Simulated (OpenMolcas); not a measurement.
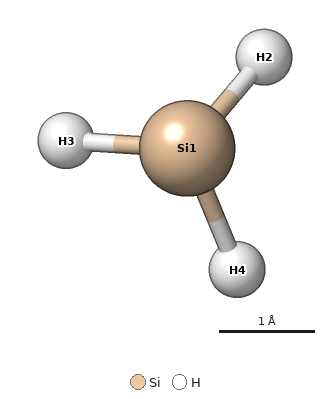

**Figure 1.** The structure (ball-and-stick view, seen at a tilt; atoms are numbered from 1 in the order of the input). Bond lengths as drawn: H–Si 1.55 Å.

## Run report: SiH3 (charge −1), excited-state calculation (part 1 of 3)

SiH3, charge −1, SMILES [SiH3-], computed with RASPT2/ANO-XS-VDZP, DKH2 (OpenMolcas 26.06).

The geometry comes from this level: PBE0-D4/def2-TZVPD.

**Input**
```
* H3Si RASPT2
&gateway
coord
4
angstrom
Si       0.539700      -0.050700      -0.300900
H        0.426600       0.622300       1.085900
H       -0.298500      -1.283700       0.106800
H       -0.667800       0.712200      -0.891800
basis=ANO-XS-VDZP
group=NoSym
ricd
&seward
relativistic=R02E00
&rasscf
fileorb=$CurrDir/step2.RasOrb
spin=1
nactel=8 2 2
inactive=5
ras1=4
ras2=0
ras3=3
ciroot=4 4 1
orblisting=Nothing
orbappear=Compact
&caspt2
multistate=all
nomultistate
```

Launched with:
```bash
export MOLCAS_MEM=1860
pymolcas step6.inp > step6.log
```

**Output**
```
--- Start Module: gateway ---

                                              &GATEWAY

                       available to each process: 1.9 GB of memory, 1 thread

++    Symmetry information:
      ---------------------

                    Character Table for C1

                             E
                    a        1  x, y, xy, Rz, z, xz, Ry, yz, Rx, I
--

++    Basis set information:
      ----------------------

      Basis set label: SI.ANO-XS...4S3P1D.

      Electronic valence basis set:
      ------------------
      Associated Effective Charge  14.000000 au
      Associated Actual Charge     14.000000 au
      Nuclear Model: Finite nucleus - Gaussian distribution
        Gaussian exponent, Xi/bohr**(-2):  4.34677E+08

      Shell  nPrim  nBasis  Cartesian Spherical Contaminant
         s      11       4        X
         p       7       3        X
         d       1       1                 X

      Basis set label: H.ANO-XS...2S1P.

      Electronic valence basis set:
      ------------------
      Associated Effective Charge   1.000000 au
      Associated Actual Charge      1.000000 au
      Nuclear Model: Finite nucleus - Gaussian distribution
        Gaussian exponent, Xi/bohr**(-2):  2.12482E+09

      Shell  nPrim  nBasis  Cartesian Spherical Contaminant
         s       4       2        X
         p       1       1        X
--

++    Molecular structure info:
      -------------------------

                    ************************************************
                    **** Cartesian Coordinates / bohr, angstrom ****
                    ************************************************

     Center  Label                x              y              z                     x              y              z
        1      SI1              1.019885      -0.095809      -0.568619              0.539700      -0.050700      -0.300900
        2      H2               0.806157       1.175977       2.052054              0.426600       0.622300       1.085900
        3      H3              -0.564083      -2.425841       0.201823             -0.298500      -1.283700       0.106800
        4      H4              -1.261959       1.345863      -1.685258             -0.667800       0.712200      -0.891800

                    ***************************************
                    *    InterNuclear Distances / bohr    *
                    ***************************************

               1 SI1           2 H2            3 H3            4 H4
    1 SI1      0.000000
    2 H2       2.920795        0.000000
    3 H3       2.920888        4.274811        0.000000
    4 H4       2.920978        4.274747        4.274793        0.000000

                    *******************************************
                    *    InterNuclear Distances / angstrom    *
                    *******************************************

               1 SI1           2 H2            3 H3            4 H4
    1 SI1      0.000000
    2 H2       1.545618        0.000000
    3 H3       1.545667        2.262132        0.000000
    4 H4       1.545715        2.262099        2.262123        0.000000

                    **************************************
                    *    Valence Bond Angles / degree    *
                    **************************************
                          Atom centers                 Phi
                      2 H2       1 SI1      3 H3        94.07
                      2 H2       1 SI1      4 H4        94.07
                      3 H3       1 SI1      4 H4        94.07
--

            Nuclear Potential Energy             15.08098368 au

--- Stop Module: gateway /rc=_RC_ALL_IS_WELL_ ---

--- Start Module: seward ---

                                              &SEWARD

                       available to each process: 1.9 GB of memory, 1 thread

               SEWARD will generate:
                  Multipole Moment integrals up to order  2
                  Kinetic Energy integrals
                  Nuclear Attraction integrals (finite nuclei - Gaussian type)
                  One-Electron Hamiltonian integrals
                  Velocity integrals
                  Relativistic Douglas-Kroll-Hess integrals:
                    - Parametrization         : EXP
                    - DKH order of Hamiltonian: 2
                    - DKH order of Properties : 0
                         - multipole moment operators
                         - electric potential operators
                         - contact operators
                  Orbital angular momentum around (  0.8873  -0.0833  -0.4947 )
                  Velocity quadrupole around (  0.8873  -0.0833  -0.4947 )
                  RI decomposed two-electron repulsion integrals stored Cholesky style
                   - acCD auxiliary basis
                   - CD Threshold:   1.00E-04

                   Integrals are discarded if absolute value <: 1.00E-14
                   Integral cutoff threshold is set to       <: 1.00E-16

            Nuclear Potential Energy             15.08098368 au

      Basis set specifications :
      Symmetry species         a
      Basis functions           33

--- Stop Module: seward /rc=_RC_ALL_IS_WELL_ ---

--- Start Module: rasscf ---

                                              &RASSCF

                       available to each process: 1.9 GB of memory, 1 thread

      Header of the ONEINT file:
      --------------------------

      OrdInt status: non-squared

      Cartesian coordinates in angstrom:
      -----------------------------------------------------
      No.  Label        X            Y            Z
      -----------------------------------------------------
       1   SI1        0.53970000  -0.05070000  -0.30090000
       2   H2         0.42660000   0.62230000   1.08590000
       3   H3        -0.29850000  -1.28370000   0.10680000
       4   H4        -0.66780000   0.71220000  -0.89180000
      -----------------------------------------------------
      Nuclear repulsion energy =   15.08098368

++    Wave function specifications:
      -----------------------------

      Number of closed shell electrons          10
      Number of electrons in active shells       8
      Max number of holes in RAS1 space          2
      Max nr of electrons in RAS3 space          2
      Number of inactive orbitals                5
      Number of active orbitals                  7
      Number of secondary orbitals              21
      Spin quantum number                      0.0
      State symmetry                             1
--

++    Orbital specifications:
      -----------------------

      Symmetry species                           1
                                                 a
      Frozen orbitals                            0
      Inactive orbitals                          5
      Active orbitals                            7
      RAS1 orbitals                              4
      RAS2 orbitals                              0
      RAS3 orbitals                              3
      Secondary orbitals                        21
      Deleted orbitals                           0
      Number of basis functions                 33
--

++    CI expansion specifications:
      ----------------------------

      Number of CSFs                            91
      Number of spin combinations              109
      Number of determinants                   205
      Number of root(s) required                 4
      Root chosen for geometry opt.              4
      CI roots used                              1     2     3     4
      weights                                0.250 0.250 0.250 0.250
      highest root included in the CI            4
      max. size of the explicit Hamiltonian     91
--

++    Optimization specifications:
      ----------------------------

      RASSCF algorithm: LK RI/DF
      Maximum number of macro iterations       200
      Maximum number of SX iterations          100
      Threshold for RASSCF energy            1.000E-08
      Threshold for max MO rotation          1.000E-01
      Threshold for max BLB element          1.000E-04
      Level shift parameter                  5.000E-01
      Make Quasi-Newton update
--

      The MO-coefficients are taken from the file:
      step2.RasOrb
      Title: RASSCF average (pseudo-natural) orbitals

      Total molecular charge   -1.00

      ************************************************************************************************************************
      *                                            Wave function control section                                             *
      ************************************************************************************************************************

                                         RASSCF iterations: Energy and convergence statistics
                                         ----------------------------------------------------

          iter iter root      energy       change     param      element    value   shift minimum  type update hh:mm:ss
 Nr of preliminary CI iterations:   1
        1   1    5    0  -291.02960807    0.00E+00  -1.27E-02    8  23 1 -5.32E-03*  0.37   0.00    SX    NO    0:00:00
        2   1    5    0  -291.02995112   -3.43E-04* -6.64E-03    9  12 1 -2.95E-03*  0.37   0.00    SX    NO    0:00:00
        3   1    5    0  -291.03006539   -1.14E-04*  3.64E-03    9  12 1 -2.83E-03*  0.37   0.00    SX    NO    0:00:00
        4   1    5    0  -291.03011568   -5.03E-05*  2.63E-03    9  12 1 -2.76E-03*  0.37   0.00    SX    NO    0:00:00
        5   1    4    0  -291.03014402   -2.83E-05* -1.34E-02    9  12 1 -2.71E-03*  0.37   2.50    QN   YES    0:00:00
        6   1    4    0  -291.03021560   -7.16E-05* -8.79E-03    9  12 1 -2.49E-03*  0.37   1.31    QN   YES    0:00:00
        7   1    4    0  -291.03024525   -2.96E-05* -3.77E-02    9  12 1 -2.39E-03*  0.37   2.50    QN   YES    0:00:00
        8   1    5    0  -291.03036001   -1.15E-04* -6.35E-02    9  12 1 -2.05E-03*  0.37   2.34    QN   YES    0:00:00
        9   1    6    0  -291.03052893   -1.69E-04* -8.31E-02   12  19 1 -1.77E-03*  0.37   2.09    QN   YES    0:00:00
       10   1    7    0  -291.03071318   -1.84E-04* -3.77E-02   12  19 1 -1.95E-03*  0.37   1.38    QN   YES    0:00:00
       11   1    8    0  -291.03083323   -1.20E-04*  1.46E-02    5  16 1  1.77E-03*  0.37   1.66    QN   YES    0:00:00
       12   1    8    0  -291.03091237   -7.91E-05* -5.10E-03    9  15 1  1.53E-03*  0.38   1.23    QN   YES    0:00:00
       13   1    7    0  -291.03092962   -1.73E-05* -4.82E-03    8  10 1 -1.29E-03*  0.38   1.88    QN   YES    0:00:00
       14   1    7    0  -291.03094267   -1.30E-05* -2.95E-03    8  10 1 -1.19E-03*  0.38   1.51    QN   YES    0:00:00
       15   1    7    0  -291.03095105   -8.38E-06*  4.88E-03    8  10 1 -1.06E-03*  0.38   2.41    QN   YES    0:00:00
       16   1    7    0  -291.03096523   -1.42E-05* -6.03E-03    9  15 1 -1.27E-03*  0.38   1.95    QN   YES    0:00:00
       17   1    7    0  -291.03097917   -1.39E-05* -5.44E-03    9  15 1 -1.25E-03*  0.38   1.92    LS   YES    0:00:00
       18   1    7    0  -291.03098300   -3.83E-06* -3.04E-03    9  15 1 -1.23E-03*  0.38   0.98    QN   YES    0:00:00
       19   1    7    0  -291.03098924   -6.24E-06* -3.66E-03    9  15 1 -5.90E-04*  0.38   2.22    LS   YES    0:00:00
       20   1    6    0  -291.03099206   -2.81E-06* -4.26E-03    6  12 1  5.67E-04*  0.38   1.05    QN   YES    0:00:00
       21   1    6    0  -291.03099358   -1.52E-06*  1.52E-03    6  12 1  5.23E-04*  0.38   1.15    QN   YES    0:00:00
       22   1    6    0  -291.03099445   -8.71E-07*  2.26E-03    6  12 1  5.42E-04*  0.38   2.50    LS   YES    0:00:00
       23   1    6    0  -291.03099504   -5.89E-07* -2.48E-03    6  12 1  5.69E-04*  0.38   1.21    QN   YES    0:00:00
       24   1    6    0  -291.03099576   -7.23E-07* -7.97E-03    6  12 1  5.87E-04*  0.38   2.50    QN   YES    0:00:00
       25   1    6    0  -291.03099834   -2.57E-06* -8.54E-03    6  12 1  6.04E-04*  0.38   1.82    QN   YES    0:00:00
       26   1    6    0  -291.03100156   -3.23E-06* -1.24E-02    5  16 1 -7.31E-04*  0.37   2.50    LS   YES    0:00:00
       27   1    7    0  -291.03100369   -2.13E-06* -6.57E-03    5  16 1 -1.07E-03*  0.37   1.28    QN   YES    0:00:00
       28   1    7    0  -291.03100813   -4.44E-06* -9.58E-03    5  16 1 -7.85E-04*  0.37   2.50    LS   YES    0:00:00
       29   1    7    0  -291.03101270   -4.57E-06* -1.38E-02    5  16 1 -5.00E-04*  0.37   2.50    LS   YES    0:00:00
       30   1    8    0  -291.03101485   -2.15E-06* -2.66E-03   12  19 1  3.72E-04*  0.37   0.88    QN   YES    0:00:00
       31   1    7    0  -291.03101823   -3.38E-06* -3.93E-03    5  16 1  8.42E-04*  0.37   2.50    LS   YES    0:00:00
       32   1    8    0  -291.03101953   -1.30E-06*  6.73E-03    5  16 1  1.31E-03*  0.37   0.79    QN   YES    0:00:00
       33   1    8    0  -291.03102143   -1.90E-06* -1.02E-02    8  14 1  2.53E-04*  0.37   1.52    QN   YES    0:00:00
       34   1    8    0  -291.03102237   -9.37E-07* -8.25E-04    9  19 1  1.44E-04*  0.37   1.11    QN   YES    0:00:00
       35   1    7    0  -291.03102257   -2.00E-07* -2.66E-03    3  13 1 -1.32E-04*  0.37   1.22    QN   YES    0:00:00
       36   1    6    0  -291.03102264   -6.97E-08* -6.56E-04    5  16 1 -1.23E-04*  0.37   1.02    QN   YES    0:00:00
       37   1    5    0  -291.03102266   -2.27E-08*  2.18E-04    9  19 1 -2.45E-05   0.37   1.53    QN   YES    0:00:00
       38   1    5    0  -291.03102267   -6.18E-09  -2.88E-04    5  16 1  3.34E-05   0.37   1.07    QN   YES    0:00:00
      Convergence after 38 iterations
       39   1    5    0  -291.03102267   -1.17E-09  -2.88E-04    6  15 1 -6.73E-06   0.37   1.07    QN   YES    0:00:00

      ************************************************************************************************************************
                                                      Wave function printout:
                       occupation of active orbitals, and spin coupling of open shells (u,d: Spin up or down)
      ************************************************************************************************************************

      Note: transformation to natural orbitals
      has been made, which may change the order of the CSFs.

      printout of CI-coefficients larger than  0.05 for root  1
      energy=    -291.226830
      conf/sym  1111111     Coeff  Weight
             1  2222000  -0.94794 0.89859
             4  222u00d   0.12752 0.01626
             5  22u2d00  -0.15417 0.02377
             9  2u220d0   0.15415 0.02376
            13  u22200d   0.10565 0.01116
            14  2220200   0.06391 0.00408
            16  2220020   0.06390 0.00408

      printout of CI-coefficients larger than  0.05 for root  2
      energy=    -290.990300
      conf/sym  1111111     Coeff  Weight
             2  222ud00   0.94046 0.88447
             5  22u2d00  -0.11680 0.01364
             6  22u20d0  -0.07837 0.00614
             7  22u200d  -0.05363 0.00288
             8  2u22d00   0.07834 0.00614
             9  2u220d0  -0.11675 0.01363
            17  2220u0d  -0.15679 0.02458
            20  22ud200   0.06403 0.00410
            77  2u2udd0  -0.10516 0.01106
            81  u22ud0d  -0.08476 0.00718
```

The OpenMolcas run behind this (4 atoms in its input) took 7.5 s of wall time on one thread of Intel Xeon Platinum 8259CL (Skylake/Cascade Lake). The host was shared, so the time is rough.
